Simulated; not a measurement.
**Molecular dynamics, with input and output: SiPH6OF (part 1 of 3)**

SiPH6OF, computed with RKS r2SCAN-D4/6-31G*.

It belongs to a series of runs on one base structure; here: dynamics from the highest image of the converged band.

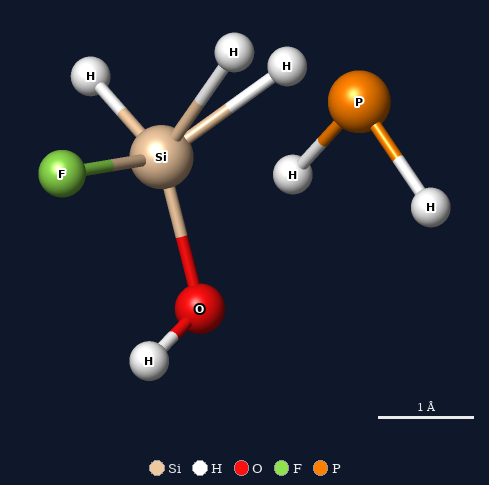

Fig. 1: The input geometry (ball-and-stick view, seen at a tilt). Bond lengths as drawn: F–Si 1.64 Å, H–O 0.97 Å, H–P 1.42 Å, H–Si 1.47 to 1.70 Å and O–Si 1.66 Å.

### Summary

```csv
quantity,value
outcome,finished
mean temperature over the second half,2196 K
trajectory,"200 steps, 100 fs"
ensemble,nve
temperature in the input,100.0 K
time step,0.5 fs
potential energy (last step),−22024.7425 eV
mean-field energy (last step),−22024.7096 eV
largest force (length of the vector) (last step),2.582 eV/Å
hardware,"2 threads of Arm Neoverse V2, 24 GiB of memory available, shared host"
wall time,7.5 min (CPU time 15 min)
peak memory,0.14 GiB
```

So short a trajectory is not equilibrated.

### The input
```yaml
crystal:
  periodic: [false, false, false]
  atoms:
    - { symbol: Si, position_ang: [0.236109, 0.197307, 0.040243] }
    - { symbol: H, position_ang: [-0.304626, -0.021236, 1.637825] }
    - { symbol: O, position_ang: [1.733289, -0.218934, -0.533671] }
    - { symbol: H, position_ang: [1.710986, -1.115929, -0.909643] }
    - { symbol: H, position_ang: [-0.708375, 1.169757, -0.535793] }
    - { symbol: F, position_ang: [-0.507858, -1.23597, -0.216573] }
    - { symbol: P, position_ang: [1.350433, 2.239599, 1.170986] }
    - { symbol: H, position_ang: [2.583851, 1.569112, 1.395159] }
    - { symbol: H, position_ang: [1.666154, 2.55825, -0.178156] }
    - { symbol: H, position_ang: [0.297136, 0.755143, 1.592322] }
basis:
  gaussian: { orbitals: "6-31G*" }
hamiltonian:
  xc: r2scan
  dispersion: d4
md:
  timestep: 0.5
  n_steps: 200
  ensemble: nve
  temperature: 100.0
  initial_velocities: maxwell_boltzmann
  seed: 7023
```

Launch command:
```bash
dft run input.yaml --threads 2 --pin off --max-ram 3072MiB --backend cpu --events-out ev --progress --plain --runs-dir out
```

### Output
```
Engine: dft, aarch64-unknown-linux-gnu
Functional definition: r2SCAN
  parameter k0 = 0.174
  parameter k1 = 0.065
  parameter a1 = 4.9479
  exchange = r2scan_x(k0 = k0, k1 = k1, a1 = a1)
  correlation = r2scan_c
955 factors; their error is unknown
mean field evaluation 1: about -22017.4363 eV, gradient 5.6e1 eV
mean field evaluation 2: about -22002.7213 eV, gradient 1.0e2 eV
mean field evaluation 4: about -22022.6528 eV, gradient 6.4e0 eV
mean field evaluation 8: about -22022.6560 eV, gradient 1.3e-1 eV
mean field evaluation 16: about -22022.6560 eV, gradient 3.7e-5 eV
mean field -22022.65604855 eV, -809.3176822918 hartree, gradient 3.7e-5 eV, S^2 0.000000; 0 other end points of the search recorded, 0 dependent functions left out
the calculation of the forces begins
reference -22022.65605851 eV, -809.3176826578 hartree; 26, 26 occupied and 54, 54 virtual orbitals, 955 factors
md step     0: t =     0.00 fs  T =   100.0 K  F+E_penalty+E_count = -22022.70553761 eV  E_kin = 0.103408 eV  conserved = -22022.60212961 eV  (27 SCF iters)
these checks for a lower state are left out or cut short: starts, cluster_reference, orbital_swaps, neighbouring_geometries, increment
955 factors; their error is unknown
mean field -22022.65367326 eV, -809.3175950014 hartree, gradient 8.8e-6 eV, S^2 0.000000; 0 other end points of the search recorded, 0 dependent functions left out
the calculation of the forces begins
reference -22022.65368322 eV, -809.3175953675 hartree; 26, 26 occupied and 54, 54 virtual orbitals, 955 factors
md step     1: t =     0.50 fs  T =    97.7 K  F+E_penalty+E_count = -22022.70315110 eV  E_kin = 0.101065 eV  conserved = -22022.60208633 eV  (31 SCF iters)
[... from here on the SCF iterations and repeated set-up lines of each step are left out, up to the last step ...]
md step     2: t =     1.00 fs  T =    91.7 K  F+E_penalty+E_count = -22022.69681260 eV  E_kin = 0.094869 eV  conserved = -22022.60194381 eV  (31 SCF iters)
md step     3: t =     1.50 fs  T =    84.1 K  F+E_penalty+E_count = -22022.68877585 eV  E_kin = 0.087009 eV  conserved = -22022.60176646 eV  (32 SCF iters)
md step     4: t =     2.00 fs  T =    77.5 K  F+E_penalty+E_count = -22022.68178945 eV  E_kin = 0.080140 eV  conserved = -22022.60164896 eV  (31 SCF iters)
md step     5: t =     2.50 fs  T =    73.5 K  F+E_penalty+E_count = -22022.67766657 eV  E_kin = 0.076013 eV  conserved = -22022.60165335 eV  (31 SCF iters)
md step     6: t =     3.00 fs  T =    72.1 K  F+E_penalty+E_count = -22022.67635610 eV  E_kin = 0.074592 eV  conserved = -22022.60176420 eV  (31 SCF iters)
md step     7: t =     3.50 fs  T =    71.8 K  F+E_penalty+E_count = -22022.67616719 eV  E_kin = 0.074264 eV  conserved = -22022.60190307 eV  (31 SCF iters)
md step     8: t =     4.00 fs  T =    70.6 K  F+E_penalty+E_count = -22022.67494437 eV  E_kin = 0.072958 eV  conserved = -22022.60198671 eV  (31 SCF iters)
md step     9: t =     4.50 fs  T =    67.1 K  F+E_penalty+E_count = -22022.67134065 eV  E_kin = 0.069364 eV  conserved = -22022.60197694 eV  (31 SCF iters)
md step    10: t =     5.00 fs  T =    61.5 K  F+E_penalty+E_count = -22022.66543788 eV  E_kin = 0.063549 eV  conserved = -22022.60188858 eV  (31 SCF iters)
md step    11: t =     5.50 fs  T =    54.9 K  F+E_penalty+E_count = -22022.65855517 eV  E_kin = 0.056788 eV  conserved = -22022.60176757 eV  (30 SCF iters)
md step    12: t =     6.00 fs  T =    49.2 K  F+E_penalty+E_count = -22022.65255449 eV  E_kin = 0.050892 eV  conserved = -22022.60166279 eV  (31 SCF iters)
md step    13: t =     6.50 fs  T =    45.9 K  F+E_penalty+E_count = -22022.64906461 eV  E_kin = 0.047454 eV  conserved = -22022.60161086 eV  (24 SCF iters)
md step    14: t =     7.00 fs  T =    45.7 K  F+E_penalty+E_count = -22022.64890054 eV  E_kin = 0.047274 eV  conserved = -22022.60162614 eV  (24 SCF iters)
md step    15: t =     7.50 fs  T =    48.5 K  F+E_penalty+E_count = -22022.65181830 eV  E_kin = 0.050116 eV  conserved = -22022.60170240 eV  (24 SCF iters)
md step    16: t =     8.00 fs  T =    53.0 K  F+E_penalty+E_count = -22022.65662716 eV  E_kin = 0.054817 eV  conserved = -22022.60181036 eV  (31 SCF iters)
md step    17: t =     8.50 fs  T =    57.8 K  F+E_penalty+E_count = -22022.66165917 eV  E_kin = 0.059755 eV  conserved = -22022.60190433 eV  (31 SCF iters)
md step    18: t =     9.00 fs  T =    61.5 K  F+E_penalty+E_count = -22022.66550492 eV  E_kin = 0.063573 eV  conserved = -22022.60193230 eV  (28 SCF iters)
md step    19: t =     9.50 fs  T =    63.8 K  F+E_penalty+E_count = -22022.66781040 eV  E_kin = 0.065949 eV  conserved = -22022.60186174 eV  (31 SCF iters)
md step    20: t =    10.00 fs  T =    65.8 K  F+E_penalty+E_count = -22022.66975041 eV  E_kin = 0.068044 eV  conserved = -22022.60170617 eV  (31 SCF iters)
md step    21: t =    10.50 fs  T =    69.9 K  F+E_penalty+E_count = -22022.67378124 eV  E_kin = 0.072248 eV  conserved = -22022.60153332 eV  (31 SCF iters)
md step    22: t =    11.00 fs  T =    78.5 K  F+E_penalty+E_count = -22022.68258637 eV  E_kin = 0.081154 eV  conserved = -22022.60143247 eV  (30 SCF iters)
md step    23: t =    11.50 fs  T =    93.1 K  F+E_penalty+E_count = -22022.69772954 eV  E_kin = 0.096276 eV  conserved = -22022.60145324 eV  (29 SCF iters)
md step    24: t =    12.00 fs  T =   113.5 K  F+E_penalty+E_count = -22022.71891716 eV  E_kin = 0.117351 eV  conserved = -22022.60156646 eV  (29 SCF iters)
md step    25: t =    12.50 fs  T =   138.0 K  F+E_penalty+E_count = -22022.74443644 eV  E_kin = 0.142751 eV  conserved = -22022.60168568 eV  (30 SCF iters)
md step    26: t =    13.00 fs  T =   165.1 K  F+E_penalty+E_count = -22022.77246351 eV  E_kin = 0.170736 eV  conserved = -22022.60172765 eV  (30 SCF iters)
md step    27: t =    13.50 fs  T =   194.1 K  F+E_penalty+E_count = -22022.80235021 eV  E_kin = 0.200690 eV  conserved = -22022.60165981 eV  (30 SCF iters)
md step    28: t =    14.00 fs  T =   226.0 K  F+E_penalty+E_count = -22022.83516491 eV  E_kin = 0.233657 eV  conserved = -22022.60150770 eV  (29 SCF iters)
md step    29: t =    14.50 fs  T =   263.1 K  F+E_penalty+E_count = -22022.87335043 eV  E_kin = 0.272017 eV  conserved = -22022.60133300 eV  (29 SCF iters)
md step    30: t =    15.00 fs  T =   308.1 K  F+E_penalty+E_count = -22022.91980114 eV  E_kin = 0.318590 eV  conserved = -22022.60121163 eV  (29 SCF iters)
md step    31: t =    15.50 fs  T =   363.1 K  F+E_penalty+E_count = -22022.97671571 eV  E_kin = 0.375497 eV  conserved = -22022.60121871 eV  (29 SCF iters)
md step    32: t =    16.00 fs  T =   428.4 K  F+E_penalty+E_count = -22023.04445866 eV  E_kin = 0.443031 eV  conserved = -22022.60142786 eV  (27 SCF iters)
md step    33: t =    16.50 fs  T =   501.5 K  F+E_penalty+E_count = -22023.12050734 eV  E_kin = 0.518600 eV  conserved = -22022.60190687 eV  (28 SCF iters)
md step    34: t =    17.00 fs  T =   576.3 K  F+E_penalty+E_count = -22023.19859094 eV  E_kin = 0.595896 eV  conserved = -22022.60269504 eV  (28 SCF iters)
md step    35: t =    17.50 fs  T =   642.7 K  F+E_penalty+E_count = -22023.26831718 eV  E_kin = 0.664553 eV  conserved = -22022.60376426 eV  (28 SCF iters, 3 dispersion substeps)
md step    36: t =    18.00 fs  T =   687.6 K  F+E_penalty+E_count = -22023.31593645 eV  E_kin = 0.710992 eV  conserved = -22022.60494430 eV  (27 SCF iters, 3 dispersion substeps)
md step    37: t =    18.50 fs  T =   697.7 K  F+E_penalty+E_count = -22023.32727404 eV  E_kin = 0.721444 eV  conserved = -22022.60582985 eV  (27 SCF iters, 3 dispersion substeps)
md step    38: t =    19.00 fs  T =   665.3 K  F+E_penalty+E_count = -22023.29383026 eV  E_kin = 0.688004 eV  conserved = -22022.60582616 eV  (27 SCF iters, 3 dispersion substeps)
md step    39: t =    19.50 fs  T =   596.6 K  F+E_penalty+E_count = -22023.22133708 eV  E_kin = 0.616912 eV  conserved = -22022.60442548 eV  (28 SCF iters, 3 dispersion substeps)
md step    40: t =    20.00 fs  T =   516.6 K  F+E_penalty+E_count = -22023.13604722 eV  E_kin = 0.534204 eV  conserved = -22022.60184316 eV  (27 SCF iters, 3 dispersion substeps)
md step    41: t =    20.50 fs  T =   464.8 K  F+E_penalty+E_count = -22023.08003001 eV  E_kin = 0.480616 eV  conserved = -22022.59941400 eV  (27 SCF iters, 3 dispersion substeps)
md step    42: t =    21.00 fs  T =   475.8 K  F+E_penalty+E_count = -22023.09086003 eV  E_kin = 0.491995 eV  conserved = -22022.59886493 eV  (27 SCF iters, 3 dispersion substeps)
md step    43: t =    21.50 fs  T =   557.2 K  F+E_penalty+E_count = -22023.17689352 eV  E_kin = 0.576208 eV  conserved = -22022.60068600 eV  (27 SCF iters, 3 dispersion substeps)
md step    44: t =    22.00 fs  T =   683.7 K  F+E_penalty+E_count = -22023.31055112 eV  E_kin = 0.706988 eV  conserved = -22022.60356285 eV  (27 SCF iters, 3 dispersion substeps)
md step    45: t =    22.50 fs  T =   813.6 K  F+E_penalty+E_count = -22023.44707154 eV  E_kin = 0.841369 eV  conserved = -22022.60570286 eV  (27 SCF iters, 3 dispersion substeps)
md step    46: t =    23.00 fs  T =   913.3 K  F+E_penalty+E_count = -22023.55074720 eV  E_kin = 0.944429 eV  conserved = -22022.60631785 eV  (27 SCF iters, 3 dispersion substeps)
md step    47: t =    23.50 fs  T =   969.2 K  F+E_penalty+E_count = -22023.60792760 eV  E_kin = 1.002237 eV  conserved = -22022.60569060 eV  (29 SCF iters, 3 dispersion substeps)
md step    48: t =    24.00 fs  T =   985.9 K  F+E_penalty+E_count = -22023.62403560 eV  E_kin = 1.019492 eV  conserved = -22022.60454376 eV  (29 SCF iters, 3 dispersion substeps)
md step    49: t =    24.50 fs  T =   976.8 K  F+E_penalty+E_count = -22023.61356644 eV  E_kin = 1.010119 eV  conserved = -22022.60344701 eV  (29 SCF iters, 3 dispersion substeps)
md step    50: t =    25.00 fs  T =   956.2 K  F+E_penalty+E_count = -22023.59146434 eV  E_kin = 0.988799 eV  conserved = -22022.60266525 eV  (29 SCF iters, 3 dispersion substeps)
md step    51: t =    25.50 fs  T =   934.6 K  F+E_penalty+E_count = -22023.56871351 eV  E_kin = 0.966484 eV  conserved = -22022.60222941 eV  (29 SCF iters, 3 dispersion substeps)
md step    52: t =    26.00 fs  T =   918.2 K  F+E_penalty+E_count = -22023.55153307 eV  E_kin = 0.949493 eV  conserved = -22022.60204005 eV  (28 SCF iters, 3 dispersion substeps)
md step    53: t =    26.50 fs  T =   909.7 K  F+E_penalty+E_count = -22023.54262580 eV  E_kin = 0.940665 eV  conserved = -22022.60196098 eV  (29 SCF iters, 3 dispersion substeps)
md step    54: t =    27.00 fs  T =   910.2 K  F+E_penalty+E_count = -22023.54312781 eV  E_kin = 0.941252 eV  conserved = -22022.60187539 eV  (30 SCF iters, 3 dispersion substeps)
md step    55: t =    27.50 fs  T =   921.2 K  F+E_penalty+E_count = -22023.55431002 eV  E_kin = 0.952583 eV  conserved = -22022.60172657 eV  (29 SCF iters, 3 dispersion substeps)
md step    56: t =    28.00 fs  T =   944.6 K  F+E_penalty+E_count = -22023.57837346 eV  E_kin = 0.976831 eV  conserved = -22022.60154210 eV  (28 SCF iters, 3 dispersion substeps)
md step    57: t =    28.50 fs  T =   983.1 K  F+E_penalty+E_count = -22023.61799023 eV  E_kin = 1.016573 eV  conserved = -22022.60141705 eV  (28 SCF iters, 3 dispersion substeps)
md step    58: t =    29.00 fs  T =  1038.0 K  F+E_penalty+E_count = -22023.67485840 eV  E_kin = 1.073402 eV  conserved = -22022.60145655 eV  (27 SCF iters, 3 dispersion substeps)
md step    59: t =    29.50 fs  T =  1108.7 K  F+E_penalty+E_count = -22023.74815982 eV  E_kin = 1.146451 eV  conserved = -22022.60170854 eV  (29 SCF iters, 3 dispersion substeps)
md step    60: t =    30.00 fs  T =  1191.1 K  F+E_penalty+E_count = -22023.83387360 eV  E_kin = 1.231720 eV  conserved = -22022.60215391 eV  (29 SCF iters, 3 dispersion substeps)
md step    61: t =    30.50 fs  T =  1278.8 K  F+E_penalty+E_count = -22023.92514617 eV  E_kin = 1.322409 eV  conserved = -22022.60273710 eV  (29 SCF iters, 3 dispersion substeps)
md step    62: t =    31.00 fs  T =  1363.4 K  F+E_penalty+E_count = -22024.01322365 eV  E_kin = 1.409817 eV  conserved = -22022.60340636 eV  (29 SCF iters, 3 dispersion substeps)
md step    63: t =    31.50 fs  T =  1435.4 K  F+E_penalty+E_count = -22024.08843882 eV  E_kin = 1.484349 eV  conserved = -22022.60408994 eV  (29 SCF iters, 3 dispersion substeps)
md step    64: t =    32.00 fs  T =  1486.2 K  F+E_penalty+E_count = -22024.14152936 eV  E_kin = 1.536897 eV  conserved = -22022.60463195 eV  (28 SCF iters, 3 dispersion substeps)
md step    65: t =    32.50 fs  T =  1509.9 K  F+E_penalty+E_count = -22024.16609932 eV  E_kin = 1.561337 eV  conserved = -22022.60476253 eV  (28 SCF iters, 3 dispersion substeps)
md step    66: t =    33.00 fs  T =  1507.0 K  F+E_penalty+E_count = -22024.16255123 eV  E_kin = 1.558357 eV  conserved = -22022.60419402 eV  (28 SCF iters, 3 dispersion substeps)
md step    67: t =    33.50 fs  T =  1488.4 K  F+E_penalty+E_count = -22024.14198683 eV  E_kin = 1.539122 eV  conserved = -22022.60286487 eV  (28 SCF iters, 3 dispersion substeps)
md step    68: t =    34.00 fs  T =  1474.8 K  F+E_penalty+E_count = -22024.12627700 eV  E_kin = 1.525010 eV  conserved = -22022.60126674 eV  (28 SCF iters, 3 dispersion substeps)
md step    69: t =    34.50 fs  T =  1489.2 K  F+E_penalty+E_count = -22024.14030043 eV  E_kin = 1.539965 eV  conserved = -22022.60033528 eV  (28 SCF iters, 3 dispersion substeps)
md step    70: t =    35.00 fs  T =  1544.8 K  F+E_penalty+E_count = -22024.19819725 eV  E_kin = 1.597404 eV  conserved = -22022.60079290 eV  (28 SCF iters, 3 dispersion substeps)
md step    71: t =    35.50 fs  T =  1635.0 K  F+E_penalty+E_count = -22024.29315731 eV  E_kin = 1.690705 eV  conserved = -22022.60245229 eV  (28 SCF iters, 3 dispersion substeps)
md step    72: t =    36.00 fs  T =  1736.7 K  F+E_penalty+E_count = -22024.40019819 eV  E_kin = 1.795863 eV  conserved = -22022.60433554 eV  (28 SCF iters, 3 dispersion substeps)
md step    73: t =    36.50 fs  T =  1822.7 K  F+E_penalty+E_count = -22024.49029146 eV  E_kin = 1.884816 eV  conserved = -22022.60547500 eV  (28 SCF iters, 3 dispersion substeps)
md step    74: t =    37.00 fs  T =  1875.2 K  F+E_penalty+E_count = -22024.54468036 eV  E_kin = 1.939144 eV  conserved = -22022.60553650 eV  (28 SCF iters, 3 dispersion substeps)
md step    75: t =    37.50 fs  T =  1891.2 K  F+E_penalty+E_count = -22024.56041666 eV  E_kin = 1.955634 eV  conserved = -22022.60478271 eV  (28 SCF iters, 3 dispersion substeps)
md step    76: t =    38.00 fs  T =  1879.2 K  F+E_penalty+E_count = -22024.54698326 eV  E_kin = 1.943257 eV  conserved = -22022.60372641 eV  (28 SCF iters, 3 dispersion substeps)
md step    77: t =    38.50 fs  T =  1853.1 K  F+E_penalty+E_count = -22024.51899769 eV  E_kin = 1.916210 eV  conserved = -22022.60278764 eV  (28 SCF iters, 3 dispersion substeps)
md step    78: t =    39.00 fs  T =  1825.4 K  F+E_penalty+E_count = -22024.48982661 eV  E_kin = 1.887644 eV  conserved = -22022.60218228 eV  (26 SCF iters, 3 dispersion substeps)
md step    79: t =    39.50 fs  T =  1804.8 K  F+E_penalty+E_count = -22024.46820149 eV  E_kin = 1.866278 eV  conserved = -22022.60192318 eV  (30 SCF iters, 3 dispersion substeps)
md step    80: t =    40.00 fs  T =  1794.7 K  F+E_penalty+E_count = -22024.45782033 eV  E_kin = 1.855915 eV  conserved = -22022.60190558 eV  (30 SCF iters, 3 dispersion substeps)
md step    81: t =    40.50 fs  T =  1795.6 K  F+E_penalty+E_count = -22024.45878542 eV  E_kin = 1.856795 eV  conserved = -22022.60199024 eV  (29 SCF iters, 3 dispersion substeps)
md step    82: t =    41.00 fs  T =  1806.0 K  F+E_penalty+E_count = -22024.46961960 eV  E_kin = 1.867552 eV  conserved = -22022.60206809 eV  (29 SCF iters, 3 dispersion substeps)
md step    83: t =    41.50 fs  T =  1824.6 K  F+E_penalty+E_count = -22024.48885440 eV  E_kin = 1.886759 eV  conserved = -22022.60209580 eV  (29 SCF iters, 3 dispersion substeps)
md step    84: t =    42.00 fs  T =  1850.5 K  F+E_penalty+E_count = -22024.51569365 eV  E_kin = 1.913607 eV  conserved = -22022.60208649 eV  (29 SCF iters, 3 dispersion substeps)
md step    85: t =    42.50 fs  T =  1883.6 K  F+E_penalty+E_count = -22024.54983157 eV  E_kin = 1.947742 eV  conserved = -22022.60208936 eV  (28 SCF iters, 3 dispersion substeps)
md step    86: t =    43.00 fs  T =  1923.1 K  F+E_penalty+E_count = -22024.59075965 eV  E_kin = 1.988601 eV  conserved = -22022.60215891 eV  (28 SCF iters, 3 dispersion substeps)
```
